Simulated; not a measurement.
## Run report: CH₈OSi, geometry relaxation (part 1 of 2)

The run: geometry relaxation of CH₈OSi. Method and program: RKS LDA/6-31G*.

It belongs to a series of runs on one base structure; here: end point A relaxed. Figures and captions count atoms from 1; the log counts them from 0 in places.

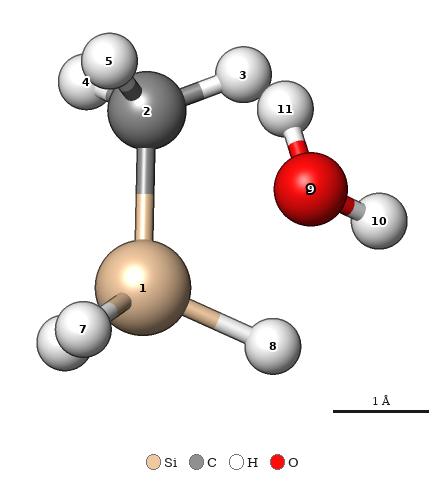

The starting structure (ball-and-stick view, seen at a tilt; atoms are numbered from 1 in the order of the input). Bond lengths as drawn: C–H 1.10 to 1.11 Å, C–Si 1.88 Å, H–O 0.98 to 0.99 Å and H–Si 1.49 to 1.51 Å.

### Input
```yaml
crystal:
  periodic: [false, false, false]
  atoms:
    - { symbol: Si, position_ang: [0.247414, -0.002691, 0.115582] }
    - { symbol: C, position_ang: [0.124735, -0.040312, 1.988432] }
    - { symbol: H, position_ang: [-0.579121, -0.811959, 2.351645] }
    - { symbol: H, position_ang: [1.106901, -0.274647, 2.435436] }
    - { symbol: H, position_ang: [-0.179359, 0.942532, 2.394546] }
    - { symbol: H, position_ang: [1.649905, -0.410274, -0.26531] }
    - { symbol: H, position_ang: [0.001174, 1.348767, -0.473551] }
    - { symbol: H, position_ang: [-0.654674, -1.022137, -0.530918] }
    - { symbol: O, position_ang: [-2.498095, 0.550863, 0.782626] }
    - { symbol: H, position_ang: [-2.666558, -0.372134, 0.501601] }
    - { symbol: H, position_ang: [-2.116822, 0.443993, 1.692212] }
basis:
  gaussian: { orbitals: "6-31G*" }
hamiltonian:
  xc: lda
relax:
  f_tol: 0.03
  max_steps: 50
output:
  orbitals: {}
```

Launched with:
```bash
dft run input.yaml --threads 1 --pin off --max-ram 2048MiB --backend cpu --events-out ev --progress --plain --runs-dir out
```

### What the program printed
```
The last accepted step is kept in [file] (removed where the run ends without a failure and the disk answers)
Engine: dft, x86_64-unknown-linux-gnu
Functional definition: SPW92
  exchange = slater_x
  correlation = pw_c
876 factors; their error is unknown
mean field evaluation 1: about -11022.8583 eV, gradient 6.9e1 eV
mean field evaluation 2: about -11002.3333 eV, gradient 1.2e2 eV
mean field evaluation 4: about -11032.4916 eV, gradient 7.8e0 eV
mean field evaluation 8: about -11032.6306 eV, gradient 5.8e-2 eV
mean field evaluation 16: about -11032.5727 eV, gradient 6.6e-6 eV
mean field -11032.57274410 eV, -405.4395701992 hartree, gradient 6.6e-6 eV, S^2 0.000000; 0 other end points of the search recorded, 0 dependent functions left out
the calculation of the forces begins
reference -11032.57277157 eV, -405.4395712090 hartree; 18, 18 occupied and 47, 47 virtual orbitals, 876 factors
relax step   1: F+E_penalty+E_count = -11032.57274410 eV  Δ(F+E_penalty+E_count) = +0.000e0 eV  max|allowed force component| = 5.304e-1 eV/Å  Δτ_max = 0.0000 Å  (25 SCF iters, accepted)
these checks for a lower state are left out or cut short: starts, cluster_reference, orbital_swaps, neighbouring_geometries, increment
876 factors; their error is unknown
mean field -11032.56270483 eV, -405.4392012631 hartree, gradient 1.1e-5 eV, S^2 0.000000; 0 other end points of the search recorded, 0 dependent functions left out
[... from here on the field's lines of each further geometry are left out, up to the last ...]
relax step   2: F+E_penalty+E_count = -11032.56270483 eV  Δ(F+E_penalty+E_count) = +1.004e-2 eV  max|allowed force component| = 1.243e0 eV/Å  Δτ_max = 0.2000 Å  (27 SCF iters, rejected (line search))
relax step   3: F+E_penalty+E_count = -11032.57816607 eV  Δ(F+E_penalty+E_count) = -5.422e-3 eV  max|allowed force component| = 6.835e-1 eV/Å  Δτ_max = 0.0965 Å  (26 SCF iters, accepted)
relax step   4: F+E_penalty+E_count = -11032.58333379 eV  Δ(F+E_penalty+E_count) = -5.168e-3 eV  max|allowed force component| = 3.868e-1 eV/Å  Δτ_max = 0.0486 Å  (26 SCF iters, accepted)
relax step   5: F+E_penalty+E_count = -11032.57998515 eV  Δ(F+E_penalty+E_count) = +3.349e-3 eV  max|allowed force component| = 2.534e-1 eV/Å  Δτ_max = 0.0238 Å  (27 SCF iters, rejected (line search))
relax step   6: F+E_penalty+E_count = -11032.58616557 eV  Δ(F+E_penalty+E_count) = -2.832e-3 eV  max|allowed force component| = 1.481e-1 eV/Å  Δτ_max = 0.0116 Å  (28 SCF iters, accepted)
relax step   7: F+E_penalty+E_count = -11032.58853021 eV  Δ(F+E_penalty+E_count) = -2.365e-3 eV  max|allowed force component| = 1.085e-2 eV/Å  Δτ_max = 0.0750 Å  (26 SCF iters, accepted)
relax step   8: F+E_penalty+E_count = -11032.58952491 eV  Δ(F+E_penalty+E_count) = -9.947e-4 eV  max|allowed force component| = 1.272e-1 eV/Å  Δτ_max = 0.0653 Å  (27 SCF iters, accepted)
relax step   9: F+E_penalty+E_count = -11032.58106286 eV  Δ(F+E_penalty+E_count) = +8.462e-3 eV  max|allowed force component| = 7.508e-1 eV/Å  Δτ_max = 0.1298 Å  (25 SCF iters, rejected (line search))
relax step  10: F+E_penalty+E_count = -11032.59221280 eV  Δ(F+E_penalty+E_count) = -2.688e-3 eV  max|allowed force component| = 3.593e-2 eV/Å  Δτ_max = 0.0649 Å  (26 SCF iters, accepted)
relax step  11: F+E_penalty+E_count = -11032.59427543 eV  Δ(F+E_penalty+E_count) = -2.063e-3 eV  max|allowed force component| = 2.628e-1 eV/Å  Δτ_max = 0.0835 Å  (27 SCF iters, accepted)
relax step  12: F+E_penalty+E_count = -11032.59432726 eV  Δ(F+E_penalty+E_count) = -5.183e-5 eV  max|allowed force component| = 5.401e-1 eV/Å  Δτ_max = 0.1076 Å  (25 SCF iters, accepted)
relax step  13: F+E_penalty+E_count = -11032.60867927 eV  Δ(F+E_penalty+E_count) = -1.435e-2 eV  max|allowed force component| = 9.939e-2 eV/Å  Δτ_max = 0.1473 Å  (25 SCF iters, accepted)
relax step  14: F+E_penalty+E_count = -11032.58644293 eV  Δ(F+E_penalty+E_count) = +2.224e-2 eV  max|allowed force component| = 5.088e-1 eV/Å  Δτ_max = 0.1493 Å  (25 SCF iters, rejected (line search))
relax step  15: F+E_penalty+E_count = -11032.61368382 eV  Δ(F+E_penalty+E_count) = -5.005e-3 eV  max|allowed force component| = 6.647e-2 eV/Å  Δτ_max = 0.0746 Å  (26 SCF iters, accepted)
relax step  16: F+E_penalty+E_count = -11032.61908354 eV  Δ(F+E_penalty+E_count) = -5.400e-3 eV  max|allowed force component| = 2.364e-1 eV/Å  Δτ_max = 0.0979 Å  (26 SCF iters, accepted)
relax step  17: F+E_penalty+E_count = -11032.61774323 eV  Δ(F+E_penalty+E_count) = +1.340e-3 eV  max|allowed force component| = 7.137e-1 eV/Å  Δτ_max = 0.1480 Å  (24 SCF iters, rejected (line search))
relax step  18: F+E_penalty+E_count = -11032.62570695 eV  Δ(F+E_penalty+E_count) = -6.623e-3 eV  max|allowed force component| = 9.932e-2 eV/Å  Δτ_max = 0.0723 Å  (25 SCF iters, accepted)
relax step  19: F+E_penalty+E_count = -11032.63100173 eV  Δ(F+E_penalty+E_count) = -5.295e-3 eV  max|allowed force component| = 1.462e-1 eV/Å  Δτ_max = 0.0724 Å  (26 SCF iters, accepted)
relax step  20: F+E_penalty+E_count = -11032.63646973 eV  Δ(F+E_penalty+E_count) = -5.468e-3 eV  max|allowed force component| = 4.235e-1 eV/Å  Δτ_max = 0.1102 Å  (25 SCF iters, accepted)
relax step  21: F+E_penalty+E_count = -11032.63036700 eV  Δ(F+E_penalty+E_count) = +6.103e-3 eV  max|allowed force component| = 9.177e-1 eV/Å  Δτ_max = 0.1651 Å  (25 SCF iters, rejected (line search))
relax step  22: F+E_penalty+E_count = -11032.64750002 eV  Δ(F+E_penalty+E_count) = -1.103e-2 eV  max|allowed force component| = 1.397e-1 eV/Å  Δτ_max = 0.0825 Å  (25 SCF iters, accepted)
relax step  23: F+E_penalty+E_count = -11032.65458849 eV  Δ(F+E_penalty+E_count) = -7.088e-3 eV  max|allowed force component| = 6.537e-2 eV/Å  Δτ_max = 0.0844 Å  (25 SCF iters, accepted)
relax step  24: F+E_penalty+E_count = -11032.66464273 eV  Δ(F+E_penalty+E_count) = -1.005e-2 eV  max|allowed force component| = 1.048e-1 eV/Å  Δτ_max = 0.1266 Å  (25 SCF iters, accepted)
relax step  25: F+E_penalty+E_count = -11032.64017597 eV  Δ(F+E_penalty+E_count) = +2.447e-2 eV  max|allowed force component| = 1.283e0 eV/Å  Δτ_max = 0.1885 Å  (25 SCF iters, rejected (line search))
relax step  26: F+E_penalty+E_count = -11032.67127923 eV  Δ(F+E_penalty+E_count) = -6.636e-3 eV  max|allowed force component| = 7.992e-2 eV/Å  Δτ_max = 0.0943 Å  (25 SCF iters, accepted)
relax step  27: F+E_penalty+E_count = -11032.67551886 eV  Δ(F+E_penalty+E_count) = -4.240e-3 eV  max|allowed force component| = 3.110e-1 eV/Å  Δτ_max = 0.0925 Å  (26 SCF iters, accepted)
relax step  28: F+E_penalty+E_count = -11032.67819717 eV  Δ(F+E_penalty+E_count) = -2.678e-3 eV  max|allowed force component| = 5.828e-1 eV/Å  Δτ_max = 0.1376 Å  (24 SCF iters, accepted)
relax step  29: F+E_penalty+E_count = -11032.68604673 eV  Δ(F+E_penalty+E_count) = -7.850e-3 eV  max|allowed force component| = 3.850e-1 eV/Å  Δτ_max = 0.1266 Å  (24 SCF iters, accepted)
relax step  30: F+E_penalty+E_count = -11032.69065403 eV  Δ(F+E_penalty+E_count) = -4.607e-3 eV  max|allowed force component| = 5.666e-2 eV/Å  Δτ_max = 0.0539 Å  (25 SCF iters, accepted)
relax step  31: F+E_penalty+E_count = -11032.69055913 eV  Δ(F+E_penalty+E_count) = +9.490e-5 eV  max|allowed force component| = 2.665e-1 eV/Å  Δτ_max = 0.0793 Å  (26 SCF iters, rejected (line search))
relax step  32: F+E_penalty+E_count = -11032.69195724 eV  Δ(F+E_penalty+E_count) = -1.303e-3 eV  max|allowed force component| = 3.580e-2 eV/Å  Δτ_max = 0.0392 Å  (26 SCF iters, accepted)
relax step  33: F+E_penalty+E_count = -11032.69264830 eV  Δ(F+E_penalty+E_count) = -6.911e-4 eV  max|allowed force component| = 1.091e-1 eV/Å  Δτ_max = 0.0850 Å  (26 SCF iters, accepted)
the calculation of the forces begins
reference -11032.69321795 eV, -405.4439975317 hartree; 18, 18 occupied and 47, 47 virtual orbitals, 876 factors
relax step  34: F+E_penalty+E_count = -11032.69318949 eV  Δ(F+E_penalty+E_count) = -5.412e-4 eV  max|allowed force component| = 2.879e-2 eV/Å  Δτ_max = 0.0107 Å  (28 SCF iters, accepted)
876 factors; their error is unknown
mean field evaluation 256: about -11032.7478 eV, gradient 2.1e-1 eV
```

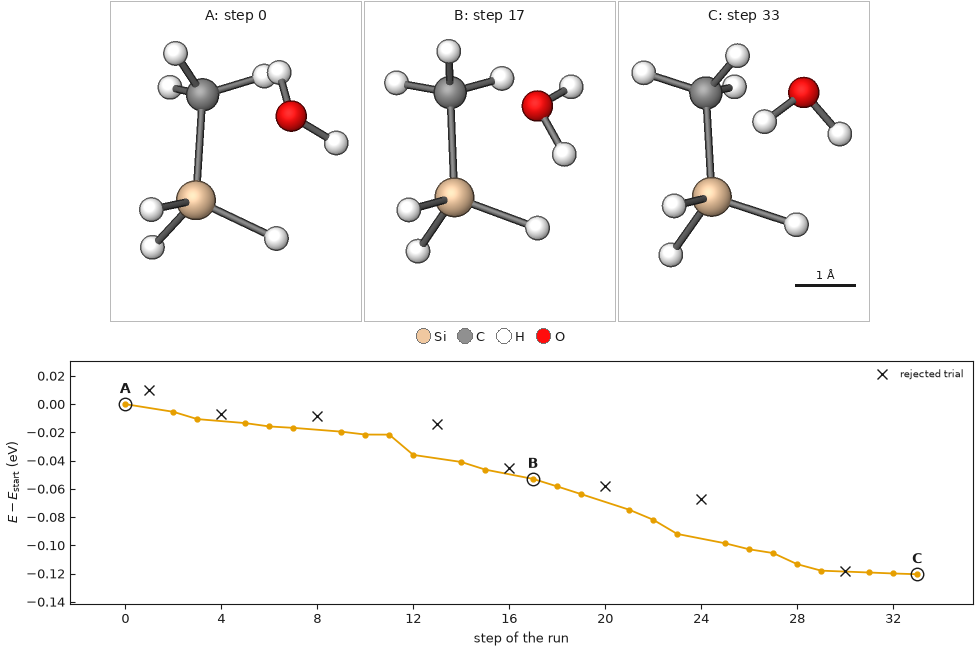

Frames of the relaxation (ball-and-stick view, seen at a tilt) above the curves, on which the letters mark them (the first geometry is step 0 here and step 1 in the log).

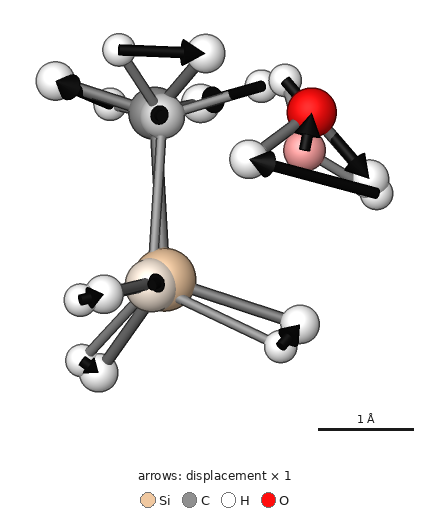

Start (faint) and end (solid) with the displacements as black arrows, at true length (ball-and-stick view, seen at a tilt). The two geometries are laid on each other by the best rigid fit. After 33 geometry steps the energy has fallen by 0.120 eV. The largest force component goes from 0.53 to 0.029 eV/Å. The line search rejected the trial steps at points 1, 4, 8, 13, 16, 20, 24, 30 (counted from 0) and went back. The atom that moves furthest after the best rigid fit is H10 (1.67 Å). Largest moves by element: H 1.67 Å, O 0.41 Å, Si 0.22 Å, C 0.22 Å. Among the contacts that change: Si1–C2 1.877 → 1.862 Å, Si1–H7 1.495 → 1.507 Å, O9–H11 0.992 → 0.980 Å. Among the angles that change: Si1–C2–H5 111.5° → 106.7°, C2–Si1–H6 107.9° → 112.7°, H7–Si1–H8 110.1° → 107.0°. (Atoms are counted from 1 in the order of the input.)

```
mean field -11032.69318949 eV, -405.4439964856 hartree, gradient 1.3e-5 eV, S^2 0.000000; 1 other end points of the search recorded, 0 dependent functions left out
the calculation of the forces begins
reference -11032.69321795 eV, -405.4439975317 hartree; 18, 18 occupied and 47, 47 virtual orbitals, 876 factors
Total energy: -11032.69321795 eV, -405.4439975317 hartree
Atom 0 at     0.230010    -0.277295     0.239709 Å, force    -0.010253    -0.009535    -0.004950 eV/Å
Atom 1 at     0.325290    -0.009174     2.079498 Å, force    -0.001036    -0.000052     0.025470 eV/Å
Atom 2 at     0.594105    -0.940966     2.608862 Å, force    -0.003889     0.023704    -0.010479 eV/Å
Atom 3 at     1.070046     0.765048     2.337583 Å, force    -0.021758    -0.018116    -0.004605 eV/Å
Atom 4 at    -0.679650     0.320902     2.404405 Å, force     0.028793    -0.005726    -0.008425 eV/Å
Atom 5 at     1.538676    -0.732466    -0.349117 Å, force    -0.001305     0.000554     0.001181 eV/Å
Atom 6 at    -0.156257     0.981295    -0.493939 Å, force    -0.000886     0.002174     0.000490 eV/Å
Atom 7 at    -0.789128    -1.329515    -0.121494 Å, force     0.009657     0.004939     0.000930 eV/Å
Atom 8 at    -2.618757     0.603136     1.155417 Å, force    -0.004642    -0.008015    -0.000625 eV/Å
Atom 9 at    -2.374600     1.226142     0.440553 Å, force     0.000305    -0.012431    -0.000164 eV/Å
Atom 10 at    -2.704235    -0.255106     0.690826 Å, force     0.005014     0.022504     0.001178 eV/Å
Dipole moment:    -0.030348    -0.016317    -0.161533 e Å
```

### Trajectory as extended XYZ (Å, eV, eV/Å), 19 of the 34 frames kept, from step=1 to step=34
```
11
Properties=species:S:1:pos:R:3:forces:R:3 step=1 energy=-11032.57274
Si    0.2474   -0.0027    0.1156   -0.0744  -0.0833  -0.2119
C     0.1247   -0.0403    1.9884    0.0535   0.0348   0.2482
H    -0.5791   -0.8120    2.3516    0.0163  -0.0056  -0.0147
H     1.1069   -0.2746    2.4354   -0.0011  -0.0114  -0.0002
H    -0.1794    0.9425    2.3945   -0.0153  -0.0173  -0.0207
H     1.6499   -0.4103   -0.2653   -0.0042   0.0141  -0.0044
H     0.0012    1.3488   -0.4736    0.0077   0.0168  -0.0013
H    -0.6547   -1.0221   -0.5309    0.0559   0.0205   0.0045
O    -2.4981    0.5509    0.7826    0.2401  -0.0638   0.5304
H    -2.6666   -0.3721    0.5016   -0.0073   0.0092  -0.0236
H    -2.1168    0.4440    1.6922   -0.2710   0.0860  -0.5062
11
Properties=species:S:1:pos:R:3:forces:R:3 step=3 energy=-11032.57817
Si    0.2443   -0.0126    0.1165   -0.0504  -0.0038  -0.0620
C     0.1428   -0.0446    1.9965    0.0411   0.0123   0.1416
H    -0.5399   -0.8333    2.3642    0.0066   0.0143  -0.0182
H     1.1342   -0.2531    2.4369   -0.0143   0.0013  -0.0163
H    -0.1888    0.9319    2.3962   -0.0106  -0.0333  -0.0272
H     1.6471   -0.4098   -0.2737    0.0060  -0.0020  -0.0105
H    -0.0056    1.3386   -0.4737    0.0059   0.0036  -0.0037
H    -0.6483   -1.0374   -0.5304    0.0153  -0.0005   0.0048
O    -2.4659    0.5712    0.7673    0.1834  -0.1962   0.6835
H    -2.6752   -0.3407    0.4729    0.0007   0.0647  -0.0425
H    -2.2093    0.4417    1.7197   -0.1837   0.1397  -0.6495
11
Properties=species:S:1:pos:R:3:forces:R:3 step=5 energy=-11032.57999 accepted=F
Si    0.2307   -0.0129    0.1265    0.0453  -0.0112  -0.0581
C     0.1616   -0.0422    2.0099   -0.1910  -0.0912  -0.1905
H    -0.5251   -0.8240    2.3758    0.0538  -0.1599   0.0143
H     1.1612   -0.2427    2.4220    0.0485   0.0305   0.1373
H    -0.2108    0.9165    2.3961    0.1000   0.2293   0.0873
H     1.6303   -0.4166   -0.2763   -0.0044   0.0066  -0.0033
H    -0.0096    1.3342   -0.4787   -0.0124  -0.0060   0.0130
H    -0.6513   -1.0476   -0.5190   -0.0314   0.0037   0.0112
O    -2.4355    0.5784    0.7783    0.0550  -0.0608   0.2101
H    -2.6588   -0.3082    0.4249    0.0091   0.0429   0.0322
H    -2.2572    0.4171    1.7328   -0.0725   0.0161  -0.2534
11
Properties=species:S:1:pos:R:3:forces:R:3 step=7 energy=-11032.58853
Si    0.2314   -0.0198    0.1279   -0.0053  -0.0088   0.0108
C     0.1655   -0.0402    2.0124    0.0105   0.0075  -0.0026
H    -0.4881   -0.8485    2.3885    0.0108  -0.0026  -0.0036
H     1.1693   -0.2089    2.4386    0.0047   0.0017   0.0055
H    -0.2061    0.9253    2.3983   -0.0051  -0.0006   0.0025
H     1.6246   -0.4294   -0.2893   -0.0042  -0.0008  -0.0012
H    -0.0164    1.3261   -0.4760    0.0036  -0.0008   0.0007
H    -0.6689   -1.0503   -0.5011   -0.0049   0.0029   0.0006
O    -2.4186    0.5921    0.7880   -0.0054  -0.0053   0.0039
H    -2.6690   -0.2589    0.3736   -0.0035   0.0072  -0.0101
H    -2.2882    0.3644    1.7312   -0.0013  -0.0003  -0.0065
```

The LDA/6-31G* relaxation behind this (11 atoms in its input) needed 42 s on one thread of Intel Xeon at 2.6 GHz (Ice Lake), with a peak memory of 0.15 GiB. The host was shared, and the program was a development build.
